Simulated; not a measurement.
## Geometry relaxation, with input and output: SiF₃ (charge +1)

System: SiF₃, charge +1.
Method: B3LYP/def2-SVP, RKS.

The geometry comes from this level: PBE0-D4/def2-TZVP. Figures and captions count atoms from 1; the log counts them from 0 in places.

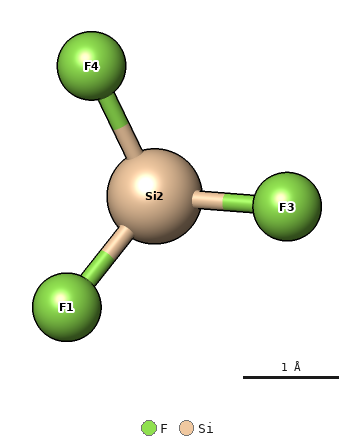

*The structure as given in the input (ball-and-stick view, seen on its broad side; atoms are numbered from 1 in the order of the input).*

Bond lengths as drawn: F–Si 1.58 Å.

## Input file
```yaml
basis:
  gaussian: {orbitals: def2-SVP}
crystal:
  periodic: [false, false, false]
  atoms:
    - {symbol: F, position_ang: [0.784850, -0.507040, 1.151700]}
    - {symbol: Si, position_ang: [-0.282750, 0.213060, 0.234280]}
    - {symbol: F, position_ang: [-0.994260, -0.892250, -0.644340]}
    - {symbol: F, position_ang: [0.492160, 1.186230, -0.741640]}
total_charge: 1
hamiltonian: {xc: {name: B3LYP}}
relax: {}
```

Command:
```bash
dft run molecule.yaml --threads 1 --pin off --max-ram 3480MiB --events-out events.jsonl --progress --plain --runs-dir runs
```

## Output
```
The last accepted step is kept in runs//last_step.txt (removed where the run ends without a failure and the disk answers)
Functional definition: B3LYP
  name "B3LYP"
  parameter a0 = 0.2
  parameter ax = 0.72
  parameter ac = 0.81
  exchange = (1 - a0 - ax)*slater_x + ax*b88_x + a0*exact_x
  correlation = (1 - ac)*vwn_rpa_c + ac*lyp_c
581 factors; integrals over basis functions are off by at most 2.9e-4 eV
mean field evaluation 1: about -15997.6742 eV, gradient 9.4e1 eV
mean field evaluation 2: about -15949.6140 eV, gradient 1.9e2 eV
mean field evaluation 4: about -16012.1398 eV, gradient 3.4e0 eV
mean field evaluation 8: about -16012.1653 eV, gradient 3.0e-2 eV
mean field -16012.16533707 eV, -588.4362227017 hartree, gradient 6.1e-5 eV, S^2 0.000000; 0 other end points of the search recorded, 0 dependent functions left out
the calculation of the forces begins
reference -16012.16549029 eV, -588.4362283325 hartree; 20, 20 occupied and 40, 40 virtual orbitals, 581 factors
relax step   1: F+E_penalty+E_count = -16012.16533707 eV  Δ(F+E_penalty+E_count) = +0.000e0 eV  max|allowed force component| = 3.346e0 eV/Å  Δτ_max = 0.0000 Å  (22 SCF iters, accepted)
these checks for a lower state are left out or cut short: starts, cluster_reference, orbital_swaps, neighbouring_geometries, increment
581 factors; integrals over basis functions are off by at most 2.9e-4 eV
mean field evaluation 16: about -16012.8609 eV, gradient 4.3e-1 eV
mean field -16012.86531931 eV, -588.4619465745 hartree, gradient 2.7e-5 eV, S^2 0.000000; 0 other end points of the search recorded, 0 dependent functions left out
the calculation of the forces begins
reference -16012.86547169 eV, -588.4619521744 hartree; 20, 20 occupied and 40, 40 virtual orbitals, 581 factors
relax step   2: F+E_penalty+E_count = -16012.86531931 eV  Δ(F+E_penalty+E_count) = -7.000e-1 eV  max|allowed force component| = 2.492e0 eV/Å  Δτ_max = 0.1340 Å  (26 SCF iters, accepted)
these checks for a lower state are left out or cut short: starts, cluster_reference, orbital_swaps, neighbouring_geometries, increment
581 factors; integrals over basis functions are off by at most 2.9e-4 eV
mean field -16013.36447860 eV, -588.4802903403 hartree, gradient 2.5e-5 eV, S^2 0.000000; 0 other end points of the search recorded, 0 dependent functions left out
the calculation of the forces begins
reference -16013.36462951 eV, -588.4802958863 hartree; 20, 20 occupied and 40, 40 virtual orbitals, 581 factors
relax step   3: F+E_penalty+E_count = -16013.36447860 eV  Δ(F+E_penalty+E_count) = -4.992e-1 eV  max|allowed force component| = 1.688e0 eV/Å  Δτ_max = 0.2000 Å  (25 SCF iters, accepted)
these checks for a lower state are left out or cut short: starts, cluster_reference, orbital_swaps, neighbouring_geometries, increment
581 factors; integrals over basis functions are off by at most 3.2e-4 eV
mean field evaluation 32: about -16013.5180 eV, gradient 8.2e-6 eV
mean field -16013.51799471 eV, -588.4859319533 hartree, gradient 8.2e-6 eV, S^2 0.000000; 0 other end points of the search recorded, 0 dependent functions left out
the calculation of the forces begins
reference -16013.51814430 eV, -588.4859374505 hartree; 20, 20 occupied and 40, 40 virtual orbitals, 581 factors
relax step   4: F+E_penalty+E_count = -16013.51799471 eV  Δ(F+E_penalty+E_count) = -1.535e-1 eV  max|allowed force component| = 5.456e-3 eV/Å  Δτ_max = 0.0911 Å  (25 SCF iters, accepted)
```

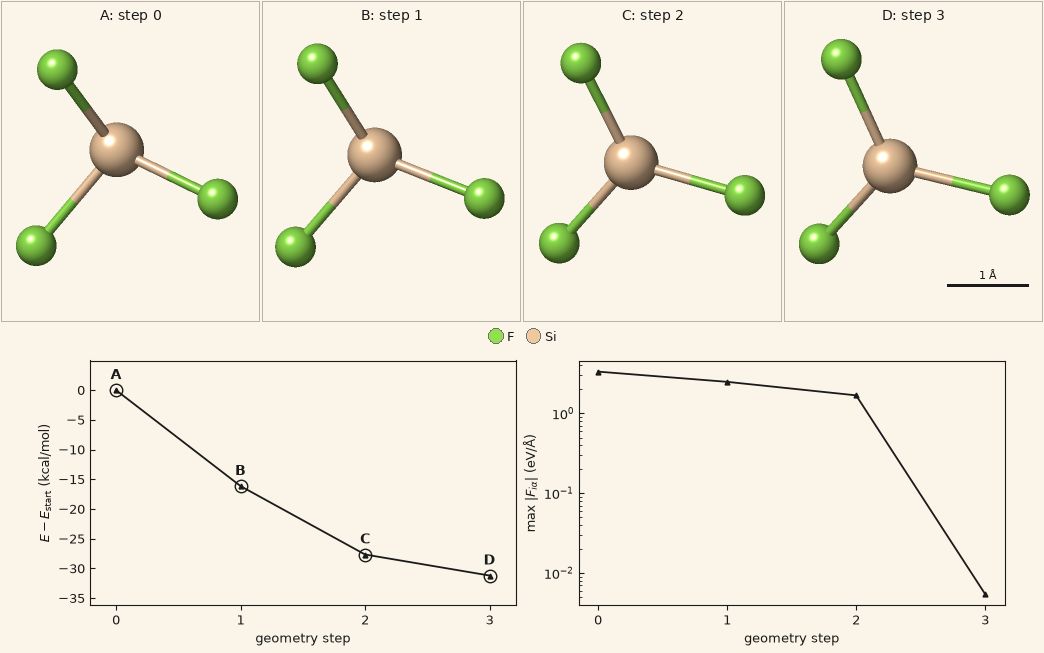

*Frames of the relaxation (ball-and-stick view, seen at a tilt) above the curves, on which the letters mark them (the first geometry is step 0 here and step 1 in the log).*

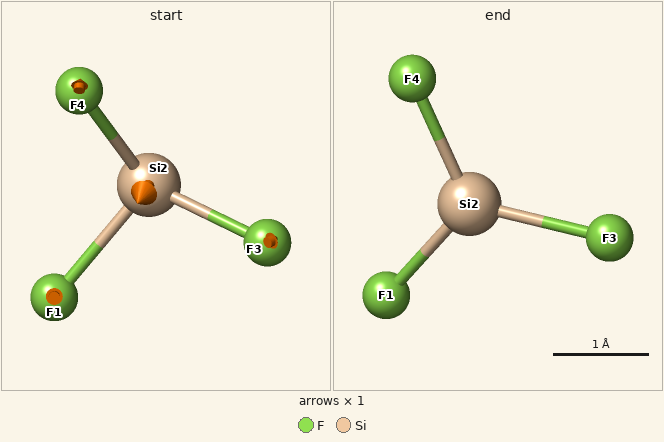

*Before (left) and after (right) the relaxation, at one scale (ball-and-stick view, seen at a tilt). The orange arrows give the displacements, at true length.*

Over 3 geometry steps the energy falls by 31.2 kcal/mol. Largest force component: 3.3 eV/Å at the start, 0.0055 eV/Å at the end. The largest move after the best rigid fit is that of Si2, 0.43 Å. Largest moves by element: Si 0.43 Å, F 0.16 Å. Among the contacts that change: F1–Si2 1.581 → 1.548 Å. Among the angles that change: F1–Si2–F3 107.9° → 120.0°. (Atoms are counted from 1 in the order of the input.)

```
581 factors; integrals over basis functions are off by at most 3.2e-4 eV
mean field -16013.51799471 eV, -588.4859319533 hartree, gradient 8.2e-6 eV, S^2 0.000000; 1 other end points of the search recorded, 0 dependent functions left out
the calculation of the forces begins
reference -16013.51814430 eV, -588.4859374505 hartree; 20, 20 occupied and 40, 40 virtual orbitals, 581 factors
Total energy: -16013.51814430 eV, -588.4859374505 hartree
Atom 0 at     0.723879    -0.457143     1.289506 Å, force    -0.001105     0.000407    -0.005453 eV/Å
Atom 1 at     0.000375    -0.000294    -0.000319 Å, force    -0.004075     0.003125     0.003490 eV/Å
Atom 2 at    -1.141274    -0.860867    -0.593510 Å, force     0.005281     0.001924     0.000872 eV/Å
Atom 3 at     0.417020     1.318304    -0.695678 Å, force    -0.000102    -0.005456     0.001090 eV/Å
Dipole moment:     0.000793    -0.000626    -0.000677 e Å
```

## Trajectory as extended XYZ (Å, eV, eV/Å), 4 frames, from step=1 to step=4
```
4
Properties=species:S:1:pos:R:3:forces:R:3 step=1 energy=-16012.16534
F     0.7849   -0.5070    1.1517   -1.1350   0.8519   0.8900
Si   -0.2828    0.2131    0.2343    3.3464  -2.5211  -2.7723
F    -0.9943   -0.8922   -0.6443   -1.0845   0.8635   0.9402
F     0.4922    1.1862   -0.7416   -1.1268   0.8056   0.9421
4
Properties=species:S:1:pos:R:3:forces:R:3 step=2 energy=-16012.86532
F     0.7830   -0.5023    1.2261   -1.2737   0.9052  -0.1000
Si   -0.1935    0.1458    0.1603    2.4924  -1.8776  -2.0647
F    -1.0680   -0.9031   -0.6426   -0.1327   1.1524   1.0513
F     0.4785    1.2596   -0.7439   -1.0860  -0.1799   1.1134
4
Properties=species:S:1:pos:R:3:forces:R:3 step=3 energy=-16013.36448
F     0.7260   -0.4610    1.2406    0.7206  -0.4374   1.6639
Si   -0.0603    0.0454    0.0500    0.4353  -0.3316  -0.3637
F    -1.0926   -0.8546   -0.5955   -1.5094  -0.9187  -0.5883
F     0.4268    1.2702   -0.6951    0.3535   1.6877  -0.7120
4
Properties=species:S:1:pos:R:3:forces:R:3 step=4 energy=-16013.51800
F     0.7239   -0.4571    1.2895   -0.0011   0.0004  -0.0055
Si    0.0004   -0.0003   -0.0003   -0.0041   0.0031   0.0035
F    -1.1413   -0.8609   -0.5935    0.0053   0.0019   0.0009
F     0.4170    1.3183   -0.6957   -0.0001  -0.0055   0.0011
```

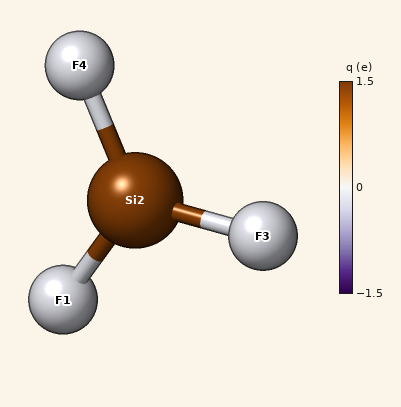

*Mulliken charges, as the colour of each atom (ball-and-stick view, seen at a tilt; atoms are numbered from 1 in the order of the input).*

By element: F −0.14 and Si +1.42 e.

## Results in brief

- outcome: converged
- total energy: −588.485937 hartree
- basis functions: 60
- largest force: 0.006 eV/Å
- SCF solution under orbital rotations: stable
- hardware: 1 thread of Arm Neoverse V1, 24 GiB of memory available, shared host
- wall time: 6.6 s
- peak memory: 0.11 GiB
